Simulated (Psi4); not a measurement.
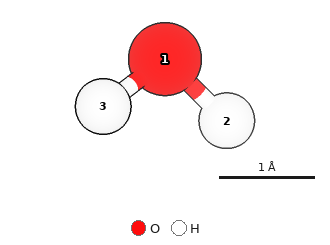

The input geometry (ball-and-stick view, seen at an oblique angle; atoms are numbered from 1 in the order of the input). Bond lengths as drawn: H–O 0.96 Å.

# Run report: H₂O, property calculation

- system: H₂O, SMILES O
- method: CASSCF/def2-TZVP, RHF (Psi4 1.11)

The geometry comes from this level: PBE0-D4/def2-TZVP.

What the program printed
```
Psi4 1.11 release

   => Loading Basis Set <=

    Name: DEF2-TZVP
    Role: ORBITAL
    Keyword: BASIS

         ---------------------------------------------------------
                                   SCF
                              RHF Reference
                        1 Threads,   1525 MiB Core
         ---------------------------------------------------------

  ==> Geometry <==

    Molecular point group: c1
    Full point group: Cs

    Geometry (in Angstrom), charge = 0, multiplicity = 1:

       Center              X                  Y                   Z               Mass
    ------------   -----------------  -----------------  -----------------  -----------------
         O           -0.055925643038     0.033779815022     0.000000000000    15.994914619570
         H            0.837534416035     0.383759547066     0.000000000000     1.007825032230
         H            0.050046123072    -0.919869724792    -0.000000000000     1.007825032230

  Running in c1 symmetry.

  Rotational constants: A =     27.63130  B =     14.42217  C =      9.47611 [cm^-1]
  Rotational constants: A = 828365.51350  B = 432365.83576  C = 284086.65158 [MHz]
  Nuclear repulsion =    9.171300754468179

  Charge       = 0
  Multiplicity = 1
  Electrons    = 10
  Nalpha       = 5
  Nbeta        = 5

  ==> Algorithm <==

  SCF Algorithm Type is DF.
  DIIS enabled.
  MOM disabled.
  Fractional occupation disabled.
  Guess Type is SAD.
  Energy threshold   = 1.00e-08
  Density threshold  = 1.00e-08
  Integral threshold = 1.00e-12

  ==> Primary Basis <==

  Basis Set: DEF2-TZVP
    Blend: DEF2-TZVP
    Number of shells: 19
    Number of basis functions: 43
    Number of Cartesian functions: 48
    Spherical Harmonics?: true
    Max angular momentum: 3

   => Loading Basis Set <=

    Name: (DEF2-TZVP AUX)
    Role: JKFIT
    Keyword: DF_BASIS_SCF

  ==> Integral Setup <==

  DFHelper Memory: AOs need 0.002 GiB; user supplied 1.118 GiB.
  SCF_SUBTYPE=INCORE selected. In-core MEM_DF algorithm will be used.
  Using in-core AOs.

  ==> MemDFJK: Density-Fitted J/K Matrices <==

    J tasked:                   Yes
    K tasked:                   Yes
    wK tasked:                   No
    Memory [MiB]:              1144
    Algorithm:                 Core
    Schwarz Cutoff:           1E-12
    Mask sparsity (%):       0.0000
    Fitting Condition:        1E-10

   => Auxiliary Basis Set <=

  Basis Set: (DEF2-TZVP AUX)
    Blend: DEF2-UNIVERSAL-JKFIT
    Number of shells: 37
    Number of basis functions: 113
    Number of Cartesian functions: 133
    Spherical Harmonics?: true
    Max angular momentum: 4

  Minimum eigenvalue in the overlap matrix is 8.3867894098E-03.
  Reciprocal condition number of the overlap matrix is 1.6350896639E-03.
    Using symmetric orthogonalization.

  ==> Pre-Iterations <==

  SCF Guess: Superposition of Atomic Densities via on-the-fly atomic UHF (no occupation information).

   -------------------------
    Irrep   Nso     Nmo
   -------------------------
     A         43      43
   -------------------------
    Total      43      43
   -------------------------

  ==> Iterations <==

                           Total Energy        Delta E     RMS |[F,P]|

   @DF-RHF iter SAD:   -75.50175658660601   -7.55018e+01   0.00000e+00
   @DF-RHF iter   1:   -75.97875349511786   -4.76997e-01   1.05842e-02 DIIS/ADIIS
   @DF-RHF iter   2:   -76.03154851803538   -5.27950e-02   6.88522e-03 DIIS/ADIIS
   @DF-RHF iter   3:   -76.05846299091527   -2.69145e-02   5.65462e-04 DIIS/ADIIS
   @DF-RHF iter   4:   -76.05889203014368   -4.29039e-04   1.22886e-04 DIIS/ADIIS
   @DF-RHF iter   5:   -76.05891520464037   -2.31745e-05   2.41207e-05 DIIS
   @DF-RHF iter   6:   -76.05891658139055   -1.37675e-06   5.40594e-06 DIIS
   @DF-RHF iter   7:   -76.05891665939964   -7.80091e-08   7.86590e-07 DIIS
   @DF-RHF iter   8:   -76.05891666067821   -1.27856e-09   1.30439e-07 DIIS
   @DF-RHF iter   9:   -76.05891666071501   -3.68061e-11   3.53133e-08 DIIS
   @DF-RHF iter  10:   -76.05891666071743   -2.41585e-12   4.25591e-09 DIIS
  Energy and wave function converged.

  ==> Post-Iterations <==

    Orbital Energies [Eh]
    ---------------------

    Doubly Occupied:

       1A    -20.559878     2A     -1.348176     3A     -0.714561
       4A     -0.579797     5A     -0.507685

    Virtual:

       6A      0.127549     7A      0.197214     8A      0.524173
       9A      0.565315    10A      0.597415    11A      0.640353
      12A      0.768677    13A      0.773746    14A      1.415911
      15A      1.440076    16A      1.553405    17A      1.772298
      18A      1.896325    19A      2.029104    20A      2.274763
      21A      2.349632    22A      2.396997    23A      2.572348
      24A      2.697823    25A      2.978899    26A      2.986292
      27A      3.027134    28A      3.147604    29A      4.013618
      30A      4.335113    31A      5.551903    32A      5.654861
      33A      5.839262    34A      5.865171    35A      5.927534
      36A      6.540416    37A      6.737078    38A      6.830088
      39A      6.894159    40A      6.941707    41A      7.413688
      42A      7.498255    43A     44.830362

    Final Occupation by Irrep:
              A
    DOCC [     5 ]
    NA   [     5 ]
    NB   [     5 ]

  @DF-RHF Final Energy:   -76.05891666071743

   => Energetics <=

    Nuclear Repulsion Energy =              9.1713007544681791
    One-Electron Energy =                -123.0402420783208157
    Two-Electron Energy =                  37.8100246631352164
    Total Energy =                        -76.0589166607174150

Computation Completed

Properties will be evaluated at   0.000000,   0.000000,   0.000000 [a0]

Properties computed using the SCF density matrix

 Multipole Moments:

 ------------------------------------------------------------------------------------
     Multipole            Electronic (a.u.)      Nuclear  (a.u.)        Total (a.u.)
 ------------------------------------------------------------------------------------

 L = 1.  Multiply by 2.5417464519 to convert [e a0] to [Debye]
 Dipole X            :         -0.1074006            0.8318109            0.7244103
 Dipole Y            :          0.0648587           -0.5024246           -0.4375659
 Dipole Z            :         -0.0000000           -0.0000000           -0.0000000
 Magnitude           :                                                    0.8463062

 ------------------------------------------------------------------------------------

	total time  =          1 seconds =       0.02 minutes
  Constructing Basis Sets for MCSCF...

   => Loading Basis Set <=

    Name: (DEF2-TZVP AUX)
    Role: JKFIT
    Keyword: DF_BASIS_SCF

         ---------------------------------------------------------
                Multi-Configurational Self-Consistent Field
                            (a 'D E T C I' module)

         ---------------------------------------------------------

   ==> Parameters <==

    EX LEVEL       =        6      H0 BLOCKSIZE  =     1000
    VAL EX LEVEL   =        0      H0 GUESS SIZE =     1000
    H0COUPLINGSIZE =        0      H0 COUPLING   =       NO
    MAXITER        =       12      NUM PRINT     =       20
    NUM ROOTS      =        1      ICORE         =        1
    PRINT LVL      =        1      FCI           =      YES
    R CONV         = 1.00e-07      MIXED         =      YES
    E CONV         = 1.00e-06      MIXED4        =      YES
    R4S            =       NO      REPL OTF      =       NO
    DIAG METHOD    =      SEM      FOLLOW ROOT   =        0
    PRECONDITIONER = DAVIDSON      UPDATE        = DAVIDSON
    S              =   0.0000      Ms0           =      YES
    GUESS VECTOR   =  H0BLOCK      OPENTYPE      =     NONE
    COLLAPSE SIZE  =        1      HD AVG        = EVANGELISTI
    MAX NUM VECS   =       13      REF SYM       =     AUTO
    IOPEN        =       NO

    EX ALLOW       =  1  1  1  1  1  1
    STATE AVERAGE  =  0(1.00)

   ==> CI Orbital and Space information <==

   ------------------------------------
               Space    Total     A
   ------------------------------------
                 Nso       43    43
                 Nmo       43    43
               Ndocc        5     5
               Nsocc        0     0
   ------------------------------------
               MCSCF Spaces
   ------------------------------------
         Frozen DOCC        0     0
     Restricted DOCC        2     2
              Active        7     7
     Restricted UOCC       34    34
         Frozen UOCC        0     0
   ------------------------------------

   ==> Setting up CI strings <==

    There are 35 alpha and 35 beta strings
    The CI space requires 1225 (1.22E+03) determinants and 1 blocks

   ==> Setting up DF-MCSCF integrals <==

  DFHelper Memory: AOs need 0.002 GiB; user supplied 1.192 GiB.
  SCF_SUBTYPE=INCORE selected. In-core MEM_DF algorithm will be used.
  Using in-core AOs.

  ==> MemDFJK: Density-Fitted J/K Matrices <==

    J tasked:                   Yes
    K tasked:                   Yes
    wK tasked:                   No
    Memory [MiB]:              1220
    Algorithm:                 Core
    Schwarz Cutoff:           1E-12
    Mask sparsity (%):       0.0000
    Fitting Condition:        1E-10

   => Auxiliary Basis Set <=

  Basis Set: (DEF2-TZVP AUX)
    Blend: DEF2-UNIVERSAL-JKFIT
    Number of shells: 37
    Number of basis functions: 113
    Number of Cartesian functions: 133
    Spherical Harmonics?: true
    Max angular momentum: 4

  DFHelper Memory: AOs need 0.002 GiB; user supplied 1.192 GiB.
  SCF_SUBTYPE=INCORE selected. In-core MEM_DF algorithm will be used.
  Using in-core AOs.

   ==> Starting DF-MCSCF iterations <==

           Iter         Total Energy       Delta E   Orb RMS    CI RMS  NCI NORB
   @DF-MCSCF  1:    -76.066452083091   -7.5354e-03  1.82e-03  4.11e-07    6    1  Initial CI
      Warning! Maxstep = 1.30, scaling to 0.50
   @DF-MCSCF  2:    -76.096032299846   -2.9580e-02  6.41e-03  1.67e-06    8    1  TS
   @DF-MCSCF  3:    -76.114970623754   -1.8938e-02  3.43e-03  1.99e-06    7    1  TS
   @DF-MCSCF  4:    -76.118408758861   -3.4381e-03  1.54e-03  1.01e-06    7    1  TS, DIIS
   @DF-MCSCF  5:    -76.120538281259   -2.1295e-03  1.10e-03  9.20e-07    7    1  TS, DIIS
   @DF-MCSCF  6:    -76.121980650084   -1.4424e-03  9.70e-04  4.42e-07    7    1  TS, DIIS
   @DF-MCSCF  7:    -76.124830404803   -2.8498e-03  8.21e-04  2.60e-07    8    1  TS, DIIS
   @DF-MCSCF  8:    -76.126120674627   -1.2903e-03  5.89e-04  7.26e-07    7    1  TS, DIIS
   @DF-MCSCF  9:    -76.126753963699   -6.3329e-04  4.50e-04  5.58e-07    7    1  TS, DIIS
   @DF-MCSCF 10:    -76.127026388106   -2.7242e-04  3.72e-04  3.26e-07    7    1  TS, DIIS
   @DF-MCSCF 11:    -76.127395300557   -3.6891e-04  2.23e-04  2.13e-07    8    1  TS, DIIS
   @DF-MCSCF 12:    -76.127429377285   -3.4077e-05  1.31e-04  1.30e-07    7    1  TS, DIIS
   @DF-MCSCF 13:    -76.127467664999   -3.8288e-05  6.81e-05  7.38e-08    8    1  TS, DIIS
   @DF-MCSCF 14:    -76.127472303953   -4.6390e-06  3.77e-05  6.59e-08    7    1  TS, DIIS
   @DF-MCSCF 15:    -76.127474345457   -2.0415e-06  1.56e-05  2.53e-08    8    1  TS, DIIS
   @DF-MCSCF 16:    -76.127475057884   -7.1243e-07  1.57e-05  1.38e-08    8    1  TS, DIIS

          @DF-MCSCF has converged!

   @DF-MCSCF Final Energy:  -76.127475057883942

   Computing CI Natural Orbitals

   ==> Starting CI iterations <==

    H0 Block Eigenvalue = -76.12745608

    Simultaneous Expansion Method (Block Davidson Method)
    Using 1 initial trial vectors

     Iter   Root       Total Energy       Delta E      C RMS

   @CI  0:     0    -76.127456080967   -1.3421E+01   1.1905E-02
   @CI  1:     0    -76.127475009205   -1.8928E-05   4.8812E-04
   @CI  2:     0    -76.127475055208   -4.6003E-08   1.0294E-04 c

   ==> Energetics <==

    SCF energy =          -76.058916660717415
    Total MCSCF energy =  -76.127475057883942

   ==> MCSCF root 0 information <==

    MCSCF Root 0 energy =   -76.127475055207881

   Active Space Natural occupation numbers:

         A   1.999384         A   1.974842         A   1.973880
         A   0.022213         A   0.021930         A   0.004211
         A   0.003540

   The 20 most important determinants:

    *   1    0.987033  (    0,    0)  3AX 4AX 5AX
    *   2   -0.072956  (    4,    4)  3AX 4AX 7AX
    *   3   -0.072480  (    2,    2)  3AX 5AX 6AX
    *   4    0.053815  (    2,    4)  3AX 4AB 5AA 6AA 7AB
    *   5    0.053815  (    4,    2)  3AX 4AA 5AB 6AB 7AA
    *   6    0.029846  (    1,    5)  3AX 4AA 5AB 6AA 7AB
    *   7    0.029846  (    5,    1)  3AX 4AB 5AA 6AB 7AA
    *   8   -0.027117  (    1,    1)  3AX 4AX 6AX
    *   9   -0.023968  (    0,    7)  3AX 4AA 5AA 6AB 7AB
    *  10   -0.023968  (    7,    0)  3AX 4AB 5AB 6AA 7AA
    *  11   -0.022616  (    5,    5)  3AX 5AX 7AX
    *  12   -0.022400  (   10,   10)  3AX 4AX 8AX
    *  13   -0.022155  (   11,   11)  3AX 5AX 8AX
    *  14   -0.022008  (   20,   20)  3AX 4AX 9AX
    *  15   -0.019308  (   21,   21)  3AX 5AX 9AX
    *  16    0.018601  (    0,   30)  3AX 4AA 5AA 8AB 9AB
    *  17    0.018601  (   30,    0)  3AX 4AB 5AB 8AA 9AA
    *  18   -0.017773  (    0,   16)  3AX 4AA 5AA 7AB 8AB
    *  19   -0.017773  (   16,    0)  3AX 4AB 5AB 7AA 8AA
    *  20    0.013992  (    0,   23)  3AX 4AA 5AA 6AB 9AB

Properties will be evaluated at   0.000000,   0.000000,   0.000000 [a0]

Properties computed using the CASSCF density matrix

 Multipole Moments:

 ------------------------------------------------------------------------------------
     Multipole            Electronic (a.u.)      Nuclear  (a.u.)        Total (a.u.)
 ------------------------------------------------------------------------------------

 L = 1.  Multiply by 2.5417464519 to convert [e a0] to [Debye]
 Dipole X            :         -0.1452986            0.8318109            0.6865123
 Dipole Y            :          0.0877470           -0.5024246           -0.4146776
 Dipole Z            :         -0.0000223           -0.0000000           -0.0000223
 Magnitude           :                                                    0.8020328

 ------------------------------------------------------------------------------------

Properties will be evaluated at   0.000000,   0.000000,   0.000000 [a0]

Properties computed using the CASSCF density matrix

 Multipole Moments:

 ------------------------------------------------------------------------------------
     Multipole            Electronic (a.u.)      Nuclear  (a.u.)        Total (a.u.)
 ------------------------------------------------------------------------------------

 L = 1.  Multiply by 2.5417464519 to convert [e a0] to [Debye]
 Dipole X            :         -0.1452986            0.8318109            0.6865123
 Dipole Y            :          0.0877470           -0.5024246           -0.4146776
 Dipole Z            :         -0.0000223           -0.0000000           -0.0000223
 Magnitude           :                                                    0.8020328

 L = 2.  Multiply by 1.3450342976 to convert [e a0^2] to [Debye ang]
 Quadrupole XX       :         -6.7092012            2.6032703           -4.1059309
 Quadrupole XY       :         -0.3587686            0.9294148            0.5706462
 Quadrupole XZ       :         -0.0000191            0.0000000           -0.0000191
 Quadrupole YY       :         -7.0862354            3.5802079           -3.5060275
 Quadrupole YZ       :          0.0000116            0.0000000            0.0000116
 Quadrupole ZZ       :         -5.5322896            0.0000000           -5.5322896
 Traceless XX        :         -0.2666258            0.5421109            0.2754851
 Traceless YY        :         -0.6436600            1.5190485            0.8753885
 Traceless ZZ        :          0.9102858           -2.0611594           -1.1508736

 ------------------------------------------------------------------------------------
  Mulliken Charges: (a.u.)
   Center  Symbol    Alpha    Beta     Spin     Total
       1     O     4.32379  4.32379  0.00000 -0.64758
       2     H     0.33810  0.33810  0.00000  0.32379
       3     H     0.33811  0.33811  0.00000  0.32379

   Total alpha =  5.00000, Total beta =  5.00000, Total charge =  0.00000

  Lowdin Charges: (a.u.)
   Center  Symbol    Alpha    Beta     Spin     Total
       1     O     4.15124  4.15124  0.00000 -0.30248
       2     H     0.42437  0.42437  0.00000  0.15125
       3     H     0.42439  0.42439  0.00000  0.15122

  Total alpha =  5.00000, Total beta =  5.00000, Total charge =  0.00000

    Psi4 run time: 0:00:13.75
```

The run was set up as follows.

Input file (job.in)
```
memory 1600 mb

molecule {
  0 1
  O     -0.302700     0.200200    -0.140600
  H      0.466500     0.548400     0.315300
  H     -0.163800    -0.748600    -0.174700
  units angstrom
  symmetry c1
}

set globals {
  reference rhf
  puream true
  scf_type df
  restricted_docc [2]
  active [7]
  mcscf_type df
  mcscf_maxiter 80
  mcscf_r_convergence 0.0001
  mcscf_e_convergence 1e-06
  nat_orbs true
}

energy_value, wavefunction = energy('casscf/def2-TZVP', return_wfn=True)
oeprop(wavefunction, 'DIPOLE', 'QUADRUPOLE', 'MULLIKEN_CHARGES', 'LOWDIN_CHARGES', title='CASSCF')
```

Command:
```bash
psi4 -n 1 job.in job.out
```

Summary

| quantity | value |
| --- | --- |
| outcome | converged |
| total energy | −76.127475 hartree |
| SCF energy | −76.058917 hartree |
| CASSCF energy | −76.127475 hartree |
| correlation energy | −0.068558 hartree |
| basis functions | 43 |
| hardware | 1 thread of AMD EPYC (Zen 3), 64 GiB of memory available, shared host |
| wall time | 15 s |
| peak memory | 0.22 GiB |

Remarks

Also noted for this run: active space taken by orbital order; may be a local solution.
